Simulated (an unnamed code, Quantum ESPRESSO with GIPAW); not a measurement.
# From a model of Ca₅Al₄P₆O₂₆ glass to its ³¹P spectrum

The model of aluminophosphate glass has 41 atoms (Ca₅Al₄P₆O₂₆). It was melted and quenched by classical molecular dynamics and then relaxed with PBE. GIPAW shieldings (PBE, Quantum ESPRESSO) of its 6 P atoms became shifts by a line fitted to 6 measured values of crystals (zero: 85 % H₃PO₄ in water), with a scatter of 0.9 ppm. The spectrum is drawn for fast spinning at 18.8 T, each atom's line broadened by 4 ppm. The legend counts the atoms of each kind, Qⁿ having n bridging oxygens.

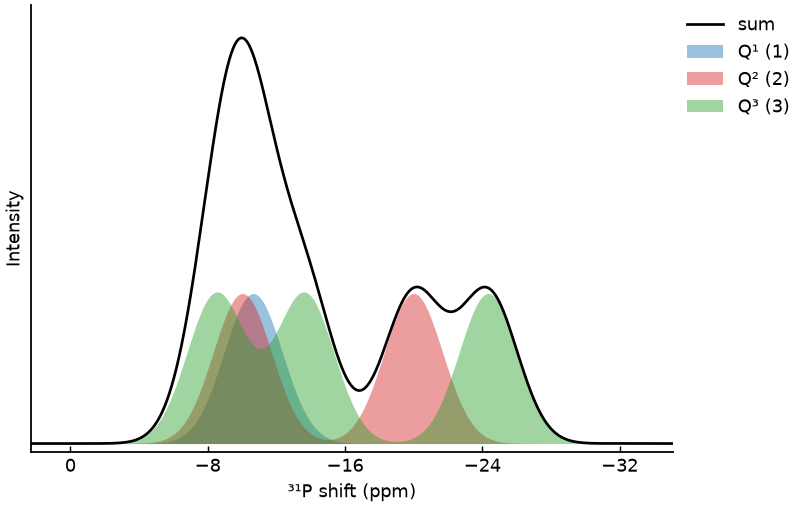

On average the isotropic shift is −10.7 ppm for Q¹ (one atom), −15.0 ppm for Q² and −15.5 ppm for Q³. No two atoms of a glass have quite the same surroundings, which spreads their shifts into a band. Its humps here come from there being just 6 atoms. Real glasses cool far more slowly; the model shows how kinds of atom differ, and its counts of them shouldn't be taken over.

Unless a measurement is named, the values are calculated.

Wall times in the study that this comes from, which may hold more runs than are used here (PBE, Ca5Al4P6O26, 41 atoms), on shared hosts:

| program | run | k-mesh | cutoff | hardware | wall time |
| --- | --- | --- | --- | --- | --- |
| unnamed code | cell relaxation | 2×2×2 | 420 eV | 4 threads of Arm Neoverse V2 | 4.5 min |
| unnamed code | SCF and fields at the nuclei | 2×2×2 | 420 eV | 4 threads of Arm Neoverse V2 | 25 s |

Each time is that of one step. Some steps read the files of earlier runs, which need not all be listed here.

[This study's Quantum ESPRESSO runs used a patched development version (8.0dev).]
